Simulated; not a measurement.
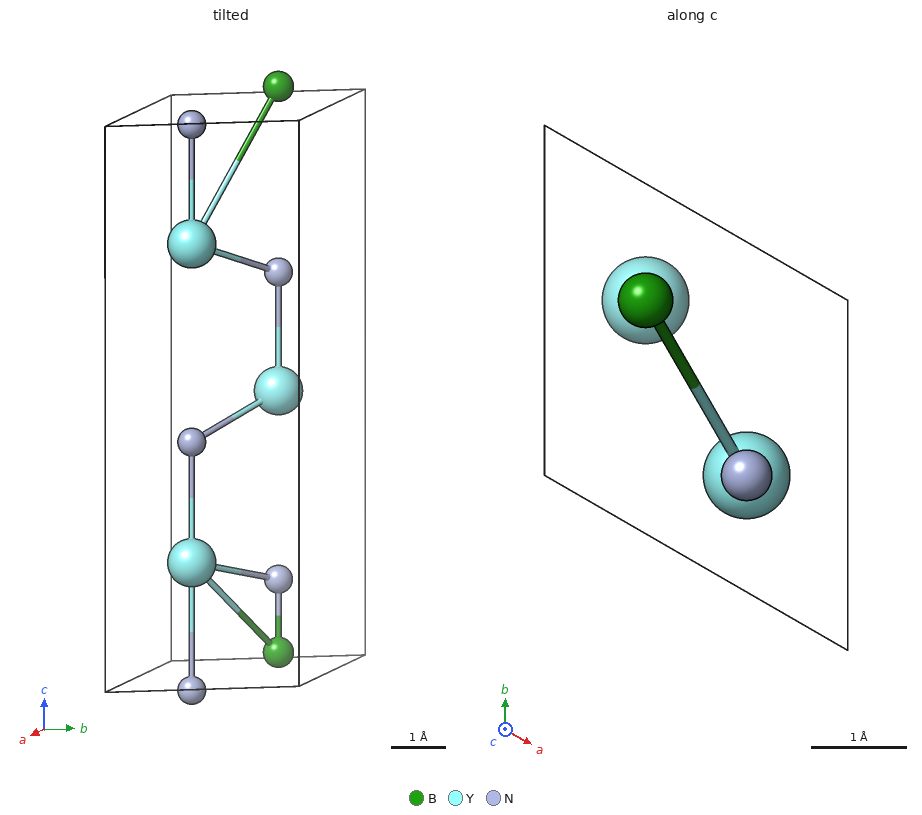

This ball-and-stick model is shown slightly off an axis and along the c axis. One conventional unit cell is outlined, and atoms on its boundary appear in each equivalent place.

Y3BN4, space group P3m1 (No. 156), a = 3.685 Å, b = 3.685 Å, c = 10.732 Å, α = 90.00°, β = 90.00°, γ = 120.00°. Starting structure: a structure type filled with these elements by a generator (whether the compound takes this form wasn't checked). Earlier steps of the study, as a rule a relaxation of our own, may have changed the cell and positions, so they can lie some per cent off the listed ones. It was run through an electronic-structure code as a DFT input.

This one geometry was computed with an electronic-structure code (DFT, plane waves, PAW) at five levels of theory: PBE, r2SCAN, HSE06, PBE with spin-orbit coupling and PBE0. It was relaxed beforehand with r2SCAN.

### Which level gives the highest pressure at this volume, and what does that say about its equilibrium volume?

Highest: PBE (1.1 GPa) and PBE with spin-orbit coupling (1.1 GPa), which points to the largest equilibrium volume. Lowest, with the smallest volume: HSE06 (-1.5 GPa) and PBE0 (-1.5 GPa). Levels within 0.5 GPa of each other can't be told apart.

### How does the band gap change with the level of theory?

PBE with spin-orbit coupling: a gap of 0.43 eV, indirect; PBE: a gap of 0.43 eV, indirect; r2SCAN: a gap of 0.56 eV, indirect; HSE06: a gap of 1.08 eV, indirect; PBE0: a gap of 1.72 eV, indirect.

### Collect the results in a table.

| level | cutoff (eV) | k-mesh of the run's cell | gap (eV) | pressure (GPa) |
| --- | --- | --- | --- | --- |
| PBE | 420 | 12×12×4 | 0.43 | 1.1 |
| r2SCAN | 500 | 12×12×4 | 0.56 | 0.0 |
| HSE06 | 420 | 6×6×2 | 1.08 | -1.5 |
| PBE with spin-orbit coupling | 420 | 12×12×4 | 0.43 | 1.1 |
| PBE0 | 420 | 6×6×2 | 1.72 | -1.5 |

Gaps are taken on the k-mesh, the band path or extra points of each run.

Time and hardware: 5 timed runs behind this (inputs of 8 atoms) took 14 s to 2.2 min of wall time each (median 64 s), on 4 threads of Intel Xeon Platinum 8259CL (Skylake/Cascade Lake). For example: PBE band structure, 14 s; r2SCAN single point, 19 s; PBE0 single point, 2 min; HSE06 single point, 2.2 min. Launch command: `dft run input.yaml --threads 4 --pin off --max-ram 6451MiB --backend cpu --events-out ev --progress --plain --runs-dir out`. This isn't a like-for-like benchmark. The hosts were shared, so the times are rough. The program was a development build.
